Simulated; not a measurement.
# Stack of 1T-MnSe2 under Y2CO2 MXene, shifted by a third of the diagonal in a perpendicular field

Wanted: the out-of-plane response of the stack of 1T-MnSe2 under Y2CO2 MXene, shifted by a third of the diagonal. A positive field points along +c.

Program: an electronic-structure code. Level of theory: plane-wave DFT, LDA+U, built-in PAW. Results are calculated unless marked as measured.

## 1. The structure

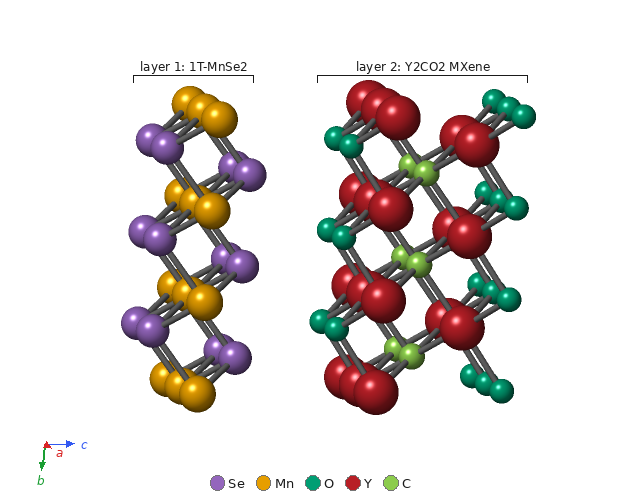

The starting structure, seen from the side, with the c axis across the page (selenium purple, manganese orange, oxygen teal, yttrium red, carbon green). 2×3×1 cells are drawn. Bonds to atoms that aren't drawn are left out. Some periodic images of atoms are drawn too.

The cell holds 8 atoms: 2 Se, 1 Mn, 2 O, 2 Y and 1 C. Its edges and angles: a = 3.484 Å, b = 3.484 Å, c = 53.223 Å, α = 90.0°, β = 90.0°, γ = 120.0°. Regions: layer 1: 1T-MnSe2, 3 atoms (2 Se and 1 Mn); layer 2: Y2CO2 MXene, 5 atoms (2 O, 2 Y and 1 C). Vacuum lies along c.

## 2. Relaxing the slab

The starting cell is a guess, so the in-plane lattice and the atoms are relaxed first, with the slab cut off from its images along the normal.

input.yaml reads:

```yaml
crystal:
  lattice:
    - [3.48388, 0.0, 0.0]
    - [-1.74194, 3.0171285837, 0.0]
    - [0.0, 0.0, 53.223267617]
  atoms:
    - { symbol: Se, position: [0.6666666667, 0.3333333333, 0.3955037137] }
    - { symbol: Mn, position: [0.0, 0.0, 0.4223776243], spin: 4.0 }
    - { symbol: Se, position: [0.3333333333, 0.6666666667, 0.4492515348] }
    - { symbol: O, position: [0.6666666667, 0.3333333333, 0.5056178598] }
    - { symbol: "Y", position: [0.0, 0.0, 0.5292745252] }
    - { symbol: C, position: [0.3333333333, 0.6666666667, 0.555057073] }
    - { symbol: "Y", position: [0.6666666667, 0.3333333333, 0.5808396208] }
    - { symbol: O, position: [0.0, 0.0, 0.6044962863] }
  periodic: [true, true, false]
magnetization:
  spin_polarized: true
kpoints:
  mp_grid: { grid: [12, 12, 1] }
hamiltonian:
  xc: lda
  hubbard: { sites: [{ species: Mn, l: d, u_eff: 4.0 }] }
scf:
  occupations: { method: fermi_dirac, width: 0.05 }
  convergence: { dr2_threshold: 1.0e-09 }
relax:
  f_tol: 0.004
  max_steps: 90
  cell: {}
output:
  write_potential: true
  write_density: true
  volumetric_format: npy
```

The run is started by

```bash
$ dft run input.yaml --threads 4 --pin off --max-ram 12288MiB --backend cpu --events-out ev --progress --plain --runs-dir out
```

Numbers of over 12 decimals in the logs are rounded to 6 here.

Log:

```text
Warning: relax.cell: scf.convergence.dr2_threshold = 1e-9 eV is looser than the 1.79294837211e-10 eV advised for a relaxation that steers and ends on the stress (1e-10 eV for each atom of the cell: 8, times the square of relax.cell.stress_2d_tol = 0.05 N/m over 21.1 Å (the atoms' height at the walk's start and 5 Å past either face), 2.367e-2 GPa, over a crystal's default 0.05). What an SCF threshold leaves in a stress goes as its square root, and in the free energy as the threshold itself, and one threshold admits the most on a small cell: [figures from the program's tests cut] Set scf.convergence.dr2_threshold to 1.79294837211e-10 eV or tighter. [rest of the remark cut]
Se: projections on atomic orbitals take those of the free atom [Ar] 3d10 4s2 4p4, of charge +0.00 (hamiltonian.pseudopotentials.projection_atoms); the dataset's partial waves leave at most 2.3e-6 of an orbital's norm unspanned inside its sphere
Mn: projections on atomic orbitals take those of the free atom [Ne] 3s2 3p6 3d5 4s2, of charge +0.00 (hamiltonian.pseudopotentials.projection_atoms); the dataset's partial waves leave at most 9.0e-7 of an orbital's norm unspanned inside its sphere
O: projections on atomic orbitals take those of the free atom [He] 2s2 2p4, of charge +0.00 (hamiltonian.pseudopotentials.projection_atoms); the dataset's partial waves leave at most 1.9e-8 of an orbital's norm unspanned inside its sphere
Y: projections on atomic orbitals take those of the free atom [Ar 3d10] 4s2 4p6 4d1 5s2, of charge +0.00 (hamiltonian.pseudopotentials.projection_atoms); the dataset's partial waves leave at most 3.7e-6 of an orbital's norm unspanned inside its sphere
C: projections on atomic orbitals take those of the free atom [He] 2s2 2p2, of charge +0.00 (hamiltonian.pseudopotentials.projection_atoms); the dataset's partial waves leave at most 3.7e-9 of an orbital's norm unspanned inside its sphere
Engine: dft, aarch64-unknown-linux-gnu
Pseudopotentials: kind: paw
Pseudopotential: Se, paw, valence charge 16, recommended cutoff 420 eV (normal), Se.paw
Pseudopotential: Mn, paw, valence charge 15, recommended cutoff 420 eV (normal), Mn.paw
Pseudopotential: O, paw, valence charge 6, recommended cutoff 420 eV (normal), O.paw
Pseudopotential: Y, paw, valence charge 11, recommended cutoff 420 eV (normal), Y.paw
Pseudopotential: C, paw, valence charge 4, recommended cutoff 420 eV (normal), C.paw
Functional definition: SPW92
  exchange = slater_x
  correlation = pw_c
Crystal: 8 atoms, lattice volume = 559.446 Å³
Basis set: ecut = 420 eV, 10911 PW (Γ)
Bands: 54, of which v1, the nominal top of the filled ones, is band 43 counted from 1 (42 counted from 0)
Symmetry: 6 space group operations
Space group: P3m1 (ITA 156), of the structure as read, at distance tolerance 8.2e-5 Å
Magnetic group: BNS 156.49 (UNI 1279), of the structure as read, at distance tolerance 8.2e-5 Å
k-points: 19 of 144 (time reversal used)
Non-local potential: Se, projectors of the file, l = 0: 2, l = 1: 2, l = 2: 3, l = 3: 1
Non-local potential: Mn, projectors of the file, l = 0: 3, l = 1: 2, l = 2: 3, l = 3: 1
Non-local potential: O, projectors of the file, l = 0: 2, l = 1: 2, l = 2: 1
Non-local potential: Y, projectors of the file, l = 0: 3, l = 1: 2, l = 2: 2, l = 3: 1
Non-local potential: C, projectors of the file, l = 0: 2, l = 1: 2, l = 2: 1
PAW form: soft (Blöchl's): semilocal exchange-correlation on the pseudo side does not see the compensation charge
PAW frozen core: Se, regenerated for the run's functional, and the local potential with it (the file was generated under x = pbe(κ = 0.804, μ = 0.219515), c = pbe(β = 0.066725))
PAW frozen core: Mn, regenerated for the run's functional, and the local potential with it (the file was generated under x = pbe(κ = 0.804, μ = 0.219515), c = pbe(β = 0.066725))
PAW frozen core: O, regenerated for the run's functional, and the local potential with it (the file was generated under x = pbe(κ = 0.804, μ = 0.219515), c = pbe(β = 0.066725))
PAW frozen core: Y, regenerated for the run's functional, and the local potential with it (the file was generated under x = pbe(κ = 0.804, μ = 0.219515), c = pbe(β = 0.066725))
PAW frozen core: C, regenerated for the run's functional, and the local potential with it (the file was generated under x = pbe(κ = 0.804, μ = 0.219515), c = pbe(β = 0.066725))
PAW one-centre angular grid: Se, 590 points (default); XC on 64 Gauss nodes
PAW one-centre angular grid: Mn, 590 points (default); XC on 64 Gauss nodes
PAW one-centre angular grid: O, 110 points (default); XC on 64 Gauss nodes
PAW one-centre angular grid: Y, 590 points (default); XC on 64 Gauss nodes
PAW one-centre angular grid: C, 110 points (default); XC on 64 Gauss nodes
Starting moments: Σ|m| = 4 μB on 1 of 8 sites
Initial wavefunctions: pseudopotential atomic-orbital guess
Functional: x = slater, c = lda
SCF iter   1: F=—  HF=-23462.904377 eV  |F-HF|=—  |Δ(HF+E_count)|=         —  Δρ=3.16e-2 (↑3.16e-2 ↓3.06e-2)  dr2=2.07e2  dr2_m=1.16e-1  M=3.239 μB ∫|m|=4.559 μB  β_m=1.00  ethr=3.10e-3  ⟨swp⟩=13.4  Hψ=11928  notcnv=0  defer=5
preconditioner: auto → none  [metal: Δε(μ)=0.015 eV  Ē_g=9.824 eV  σ=0.050 eV  W_gap=0.07  n_scr=32 (ndim 8)  ℏωp=10.1 eV  f_vac=0.725  D(μ)=2.19/eV (n_scr^D=14)  sad-step TF]
SCF iter   2: F=—  HF=-23455.888045 eV  |F-HF|=—  |Δ(HF+E_count)|=    7.02e0  Δρ=1.38e-2 (↑1.38e-2 ↓1.31e-2)  dr2=1.76e2  dr2_m=7.95e-3  M=2.990 μB ∫|m|=4.773 μB  β_m=1.00  ethr=3.10e-3  ⟨swp⟩=3.7  Hψ=4247  notcnv=0  defer=149
SCF iter   3: F=—  HF=-24731.368996 eV  |F-HF|=—  |Δ(HF+E_count)|=    1.28e3  Δρ=2.25e-1 (↑1.82e-1 ↓2.25e-1)  dr2=1.06e5  dr2_m=1.54e1  M=0.108 μB ∫|m|=0.591 μB  β_m=0.30  ethr=3.10e-3  ⟨swp⟩=41.7  Hψ=69354  notcnv=0  defer=339
SCF iter   4: F=—  HF=-23497.947954 eV  |F-HF|=—  |Δ(HF+E_count)|=    1.23e3  Δρ=1.23e-1 (↑7.38e-2 ↓1.23e-1)  dr2=4.14e3  dr2_m=6.19e0  M=0.089 μB ∫|m|=0.494 μB  β_m=0.30  ethr=3.10e-3  ⟨swp⟩=24.9  Hψ=47426  notcnv=0  defer=247
SCF iter   5: F=—  HF=-23458.491456 eV  |F-HF|=—  |Δ(HF+E_count)|=    3.95e1  Δρ=4.61e-2 (↑3.23e-2 ↓4.61e-2)  dr2=1.40e2  dr2_m=2.14e0  M=3.010 μB ∫|m|=3.532 μB  β_m=1.00  ethr=3.10e-3  ⟨swp⟩=20.1  Hψ=19915  notcnv=0  defer=116
SCF iter   6: F=—  HF=-23454.611088 eV  |F-HF|=—  |Δ(HF+E_count)|=    3.88e0  Δρ=2.70e-2 (↑2.70e-2 ↓2.19e-2)  dr2=1.32e2  dr2_m=7.54e-2  M=2.377 μB ∫|m|=3.783 μB  β_m=0.30  ethr=3.10e-3  ⟨swp⟩=11.6  Hψ=10058  notcnv=0  defer=167
[...]
SCF 3 converged in 13 iterations: F = -23454.762445 eV  dr2 = 1.94e-15
SCF iter   1: F=—  HF=-23453.799287 eV  |F-HF|=—  |Δ(HF+E_count)|=         —  Δρ=1.14e-2 (↑1.14e-2 ↓8.60e-5)  dr2=7.51e-1  dr2_m=1.69e-1  M=1.261 μB ∫|m|=5.886 μB  ethr=1.18e-6  ⟨swp⟩=1.5  Hψ=48112  notcnv=0
preconditioner: auto → none  [metal: Δε(μ)=0.006 eV  Ē_g=12.811 eV  σ=0.050 eV  W_gap=0.03  n_scr=32 (ndim 8)  ℏωp=11.3 eV  f_vac=0.747  D(μ)=3.10/eV (n_scr^D=16)]
SCF iter   2: F=—  HF=-23454.816758 eV  |F-HF|=—  |Δ(HF+E_count)|=         —  Δρ=3.85e-3 (↑3.28e-3 ↓3.85e-3)  dr2=6.35e-1  dr2_m=6.38e-3  M=1.264 μB ∫|m|=6.235 μB  ethr=1.18e-6  ⟨swp⟩=1.6  Hψ=25438  notcnv=0
SCF iter   3: F=—  HF=-23454.765347 eV  |F-HF|=—  |Δ(HF+E_count)|=   5.14e-2  Δρ=6.84e-4 (↑6.84e-4 ↓2.62e-4)  dr2=7.20e-2  dr2_m=4.06e-4  M=1.279 μB ∫|m|=6.349 μB  ethr=1.18e-6  ⟨swp⟩=2.0  Hψ=16818  notcnv=0
SCF iter   4: F=—  HF=-23454.762539 eV  |F-HF|=—  |Δ(HF+E_count)|=   2.81e-3  Δρ=1.50e-4 (↑1.50e-4 ↓1.30e-4)  dr2=1.27e-3  dr2_m=2.10e-5  M=1.276 μB ∫|m|=6.370 μB  ethr=1.18e-6  ⟨swp⟩=2.3  Hψ=13028  notcnv=0
SCF iter   5: F=—  HF=-23454.762454 eV  |F-HF|=—  |Δ(HF+E_count)|=   8.47e-5  Δρ=6.48e-5 (↑6.48e-5 ↓2.96e-5)  dr2=1.00e-4  dr2_m=2.17e-6  M=1.277 μB ∫|m|=6.377 μB  ethr=1.18e-6  ⟨swp⟩=1.0  Hψ=9674  notcnv=0
SCF iter   6: F=—  HF=-23454.762445 eV  |F-HF|=—  |Δ(HF+E_count)|=   9.19e-6  Δρ=1.28e-5 (↑1.28e-5 ↓5.78e-6)  dr2=5.27e-6  dr2_m=1.72e-7  M=1.276 μB ∫|m|=6.378 μB  ethr=1.18e-7  ⟨swp⟩=1.0  Hψ=9705  notcnv=0
SCF iter   7: F=—  HF=-23454.762445 eV  |F-HF|=—  |Δ(HF+E_count)|=   4.66e-7  Δρ=2.91e-6 (↑1.94e-6 ↓2.91e-6)  dr2=1.35e-7  dr2_m=1.46e-8  M=1.276 μB ∫|m|=6.378 μB  ethr=6.20e-9  ⟨swp⟩=2.0  Hψ=10644  notcnv=0
SCF iter   8: F=—  HF=-23454.762445 eV  |F-HF|=—  |Δ(HF+E_count)|=   7.04e-9  Δρ=4.79e-7 (↑3.30e-7 ↓4.79e-7)  dr2=1.66e-9  dr2_m=4.17e-10  M=1.276 μB ∫|m|=6.379 μB  ethr=1.59e-10  ⟨swp⟩=2.1  Hψ=12851  notcnv=0
SCF iter   9: F=-23454.762445 eV  HF=-23454.762445 eV  |F-HF|=3.49e-10  |Δ(HF+E_count)|=  3.57e-10  Δρ=6.74e-8 (↑6.61e-8 ↓6.74e-8)  dr2=5.44e-11  dr2_m=8.39e-12  M=1.276 μB ∫|m|=6.379 μB  ethr=1.18e-12  ⟨swp⟩=2.1  Hψ=15023  notcnv=0
iter 10 did not close the SCF: its close was put off until two iterations running show no level that it waits for move by more than its bar (scf_convergence_deferred on its scf_iter line)
SCF iter  10: F=-23454.762445 eV  HF=-23454.762445 eV  |F-HF|=6.55e-11  |Δ(HF+E_count)|=  3.64e-11  Δρ=6.53e-8 (↑6.48e-8 ↓6.53e-8)  dr2=5.16e-11  dr2_m=8.01e-12  M=1.276 μB ∫|m|=6.379 μB  ethr=1.00e-12  ⟨swp⟩=1.9  Hψ=15138  notcnv=0
iter 11 did not close the SCF: its close was put off until two iterations running show no level that it waits for move by more than its bar (scf_convergence_deferred on its scf_iter line)
SCF iter  11: F=-23454.762445 eV  HF=-23454.762445 eV  |F-HF|=2.33e-10  |Δ(HF+E_count)|=  1.82e-10  Δρ=1.93e-8 (↑1.93e-8 ↓1.21e-8)  dr2=4.01e-12  dr2_m=4.24e-13  M=1.276 μB ∫|m|=6.379 μB  ethr=1.00e-12  ⟨swp⟩=1.6  Hψ=10312  notcnv=0
SCF iter  12: F=-23454.762445 eV  HF=-23454.762445 eV  |F-HF|=1.78e-10  |Δ(HF+E_count)|=  3.64e-12  Δρ=2.75e-9 (↑2.75e-9 ↓1.94e-9)  dr2=3.35e-12  dr2_m=7.16e-15  M=1.276 μB ∫|m|=6.379 μB  ethr=1.00e-12  ⟨swp⟩=1.0  Hψ=9634  notcnv=0
SCF 4 converged in 12 iterations: F = -23454.762445 eV  dr2 = 3.35e-12
a single-point calculation of the run's input, under the relaxation's own `scf.mixing.negative_modes` where the relaxation goes by `scf.lower_state_search: light` itself or types `scf.max_iter`, was made at the relaxed geometry, from the atoms, in 120 SCF iterations in all. It converged -0.0 meV from the relaxation's final energy, with moments (-0.25, 3.58, -0.27, -0.13, -0.03, -1.12, -0.03, -0.09 Bohr magnetons, atom by atom), which does not count as lower, and the relaxation's result stands. No further magnetic order was relaxed to its end, and one can end lower (see `relax.adjacent_minimum`).
SCF converged after 12 iterations
an eigenvalue changed by more than its tolerance at an iteration that met the thresholds in force, so the SCF went on 2 times, its first undamped step at iteration 8: the last check found none over its tolerance
Magnetization: 1.2756 μB (43.1378 up, 41.8622 down)
Absolute magnetization: 6.3453 μB (∫|ρ↑−ρ↓|, with the PAW one-centre terms)
Spin contamination: 2.3074 ħ² per cell (⟨S²⟩ above its minimum at these occupations)
Per-site moments (μB) at R_I (Å): [(-0.250826, 1.021508), (3.576116, 1.021508), (-0.267159, 1.021866), (-0.133851, 0.888679), (-0.027532, 0.888679), (-1.120762, 1.071392), (-0.026690, 0.886329), (-0.091914, 0.886329)]
Free energy (F): -23454.762445 eV
Harris-Foulkes:  -23454.762445 eV  (|F-HF|=1.16e-9)
Internal energy: -23454.736703 eV  (E = F + TS)
E sigma→0 (E₀):  -23454.749574 eV
Entropy (-TS):   -0.025741 eV (-3.218 meV/atom)
Fermi energy:    -5.574168 eV
--- Per-component energies (eV) ---
  E_band       = -2510.120788
  E_kinetic    = 1588.782974
  E_local      = -576291.352184  (includes V_loc(G=0)·N_el)
  E_nonlocal   = -692.246084
  E_hartree    = 286972.320700
  E_xc         = -857.166412
  E_vxc        = -986.400353  (∫ρ·V_xc dr)
  E_hubbard    = 1.839811  (on-site DFT+U / exact-exchange correction)
  E_vhub       = -7.222609  (the Hubbard potential's part of the band-sum identity)
  E_paw        = -10731.578394  (= ΣΔE_a)
  E_vpaw       = -66.331185  (= ΣTr[D̂ρ^β])
  E_aug_tail   = 0.003717  (compensation charges beyond the density's cutoff)
  E_ewald      = 276548.924644
  E_core_change = 5.734525  (= ΣΔE_core)
  E_smearing   = -0.025741  (= −TS)
  E_closure    = -0.000000  (closes the sum)
  Σ components = -23454.762445   (vs F -23454.762445, Δ=0.00e0)
--- Forces (eV/Å), atoms counted from 1 ---
  atom   1  Se     0.00000000     0.00000000     0.00025790
  atom   2  Mn    -0.00000000    -0.00000000    -0.00046344
  atom   3  Se     0.00000000     0.00000000    -0.00018916
  atom   4  O     -0.00000000    -0.00000000     0.00008308
  atom   5  Y      0.00000000     0.00000000     0.00003515
  atom   6  C     -0.00000000     0.00000000    -0.00067032
  atom   7  Y     -0.00000000    -0.00000000    -0.00026701
  atom   8  O      0.00000000     0.00000000     0.00017779
  max |Σ_I F_I| component: 1.04e-3 eV/Å
--- 2D stress c σ (N/m, compression-positive) ---
        0.004174       0.000000      -0.000000
        0.000000       0.004174       0.000000
       -0.000000       0.000000       0.000000
  P = ½ c Tr σ = 0.0042 N/m
--- Band table (eV; the first three rows and the last of 38) ---
  k-point 0 ↑: bands = [... 39 lower, -6.5541, -5.2726, -5.2001, -5.2001, -3.9705, -3.9705, -3.8951, -3.8951, ... 7 higher]
  k-point 1 ↑: bands = [... 39 lower, -6.4357, -5.6700, -5.3214, -5.1746, -4.4287, -4.3085, -4.0926, -3.9828, ... 7 higher]
  k-point 2 ↑: bands = [... 39 lower, -6.5970, -6.1896, -5.6669, -5.3821, -5.1532, -4.9107, -4.3894, -4.1229, ... 7 higher]
  k-point 18 ↓: bands = [... 39 lower, -7.1744, -6.8300, -6.7364, -3.3250, -3.0649, -3.0151, -2.8442, -2.7773, ... 7 higher]
  the weakly bound empty levels are not read free of the cell's end (hubbard_term)
--- Relaxed structure (12 steps of the walk, 11 accepted, 2 SCFs on fresh bases) ---
  F+E_penalty+E_count = -23454.76244461 eV   max|allowed force component| = 5.408e-4 eV/Å   (the final SCF, on the basis selected at the relaxed cell)
  cell:  # Å, volume = 570.5717 Å³
    - [3.518350, 0, 0]
    - [-1.759175, 3.046980, 0]
    - [0, 0, 53.223267617]
  atoms:
    - { symbol: Se, position: [0.666667, 0.333333, 0.404469] }
    - { symbol: Mn, position: [1.734723475976807e-17, -9.251858538489118e-17, 0.431081] }
    - { symbol: Se, position: [0.333333, 0.666667, 0.457722] }
    - { symbol: O, position: [0.666667, 0.333333, 0.505769] }
    - { symbol: Y, position: [1.734723475976806e-17, -9.251858538489121e-17, 0.519253] }
    - { symbol: C, position: [0.333333, 0.666667, 0.549664] }
    - { symbol: Y, position: [0.666667, 0.333333, 0.580650] }
    - { symbol: O, position: [1.734723475976806e-17, -9.251858538489121e-17, 0.593809] }
```

It took 49 min on 4 threads of Arm Neoverse V2, shared host; peak memory 5.1 GiB.

Step by step:

```csv
step,energy less that of the first step (eV),largest force component (eV/Å),volume (Å³)
1,0.0000,5.2501,559.45
2,-1.9762,2.1449,559.17
3,-2.3510,0.5989,557.61
4,-2.4125,0.1023,563.38
5,-2.4322,0.1030,566.74
6,-2.4339,0.0376,571.20
7,-2.4345,0.0075,570.65
8,-2.4348,0.0074,570.23
9,-2.4348,0.0040,570.25
10,-2.4348,0.0046,570.20
11,-2.4348,0.0007,570.21
12*,-2.4403,0.0008,570.21
13,-2.4401,0.0005,570.57
14*,-2.4403,0.0005,570.57
14*,-2.4403,0.0005,570.57
```

Relaxation steps marked * repeat the geometry before them on a plane-wave basis chosen anew for their cell, so energy and pressure can jump there. Relaxation step 10 was tried and not accepted.

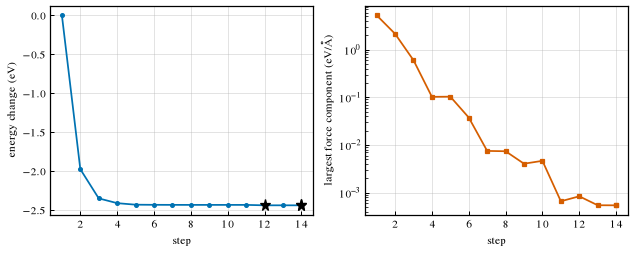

Energy and largest force along the relaxation. Stars mark steps on a basis chosen anew.

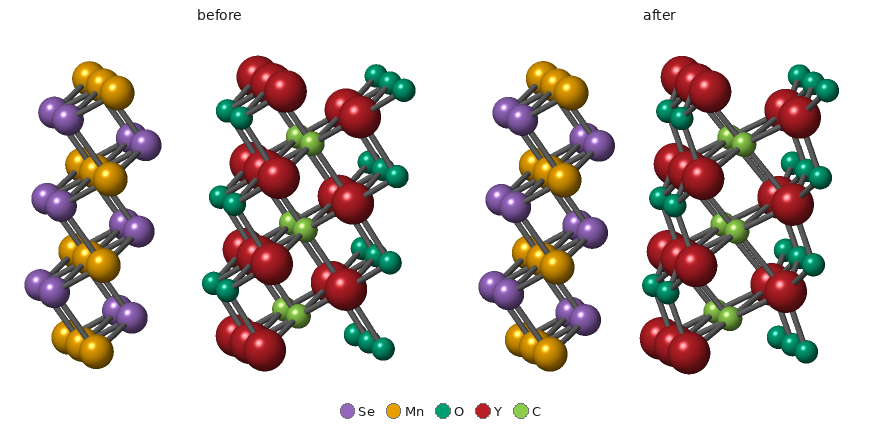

Before and after, at one scale. Bonds to atoms that aren't drawn are left out.

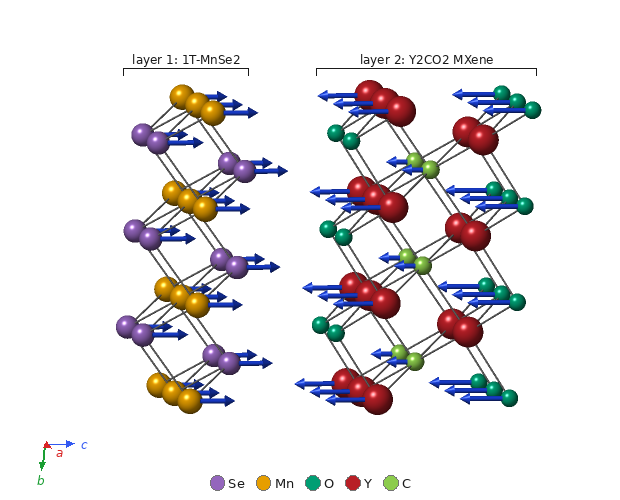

Displacements in the relaxation, exaggerated, measured against the changing cell; the longest in the cell stands for 0.57 Å. Bonds to atoms that aren't drawn are left out. 2×3×1 cells are drawn. Some periodic images of atoms are drawn too.

```csv
cell as run,before,after,change
a (Å),3.484,3.518,+1.0 %
b (Å),3.484,3.518,+1.0 %
```

The atoms that moved most (Å, along periodic axes as changes of fractional coordinates times the final cell, across vacuum about the mean position):

```csv
atom,dx,dy,dz,length
O8,0.000,0.000,-0.569,0.569
Y5,0.000,0.000,-0.533,0.533
Se1,0.000,0.000,0.477,0.477
Mn2,0.000,0.000,0.463,0.463
Se3,0.000,0.000,0.451,0.451
C6,0.000,0.000,-0.287,0.287
Y7,0.000,0.000,-0.010,0.010
O4,0.000,0.000,0.008,0.008
```

Final coordinates:

```cif
data_structure
_symmetry_space_group_name_H-M 'P 1'
_symmetry_Int_Tables_number 1
_cell_length_a 3.5183
_cell_length_b 3.5183
_cell_length_c 53.2233
_cell_angle_alpha 90.000
_cell_angle_beta 90.000
_cell_angle_gamma 120.000
_cell_volume 570.57
loop_
_atom_site_label
_atom_site_type_symbol
_atom_site_fract_x
_atom_site_fract_y
_atom_site_fract_z
_atom_site_occupancy
Se1 Se 0.66667 0.33333 0.40447 1
Mn2 Mn 0.00000 0.00000 0.43108 1
Se3 Se 0.33333 0.66667 0.45772 1
O4 O 0.66667 0.33333 0.50577 1
Y5 Y 0.00000 0.00000 0.51925 1
C6 C 0.33333 0.66667 0.54966 1
Y7 Y 0.66667 0.33333 0.58065 1
O8 O 0.00000 0.00000 0.59381 1
```

This step gave:

| Property | Result |
| --- | --- |
| energy at zero smearing | -23454.7496 eV |
| total moment | 1.276 μB |
| site moments | -0.2508, 3.576, -0.2672, -0.1339, -0.02753, -1.121, -0.02669, -0.09191 μB |

Site moment by atom:

```csv
atom,site moment (μB)
Se1,-0.25
Mn2,3.58
Se3,-0.27
O4,-0.13
Y5,-0.03
C6,-1.12
Y7,-0.03
O8,-0.09
```

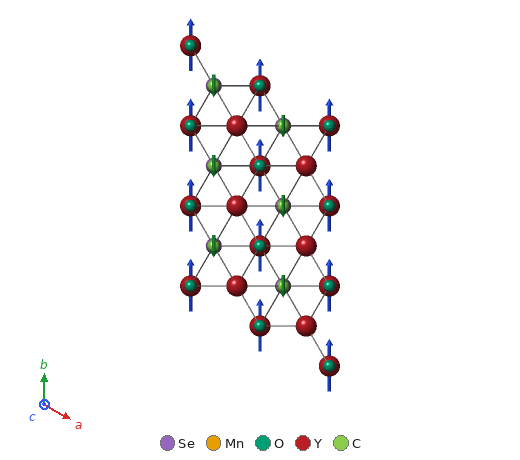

Site moment as arrows, the longest 3.58 μB. Up and down stand for the sign. Arrows give size and sign along the axis of quantisation, drawn up and down the page. Each arrow also spans its atom, so small moments look longer than they are. The two directions have two colours. Bonds to atoms that aren't drawn are left out. Mn lies hidden behind other atoms in this view. 2×3×1 cells are drawn. Some periodic images of atoms are drawn too.

The lattice constant a goes from 3.484 to 3.518 Å.

[end of part 1 of 3]

[Logs are printed without paths, hosts, clocks, repeated set-up lines and the standing remarks that a program may print on its own settings, such as how far it seeks lower states.]

[Hosts, paths, dates, database ids (printed as entryN), source tags and the programs' standing remarks are cut or masked in the printed files.]

[Maps of the electrostatic potential energy from the program leave out the sawtooth potential of an applied field or a dipole correction, so their vacuum need not be flat; planar profiles and work functions include it.]
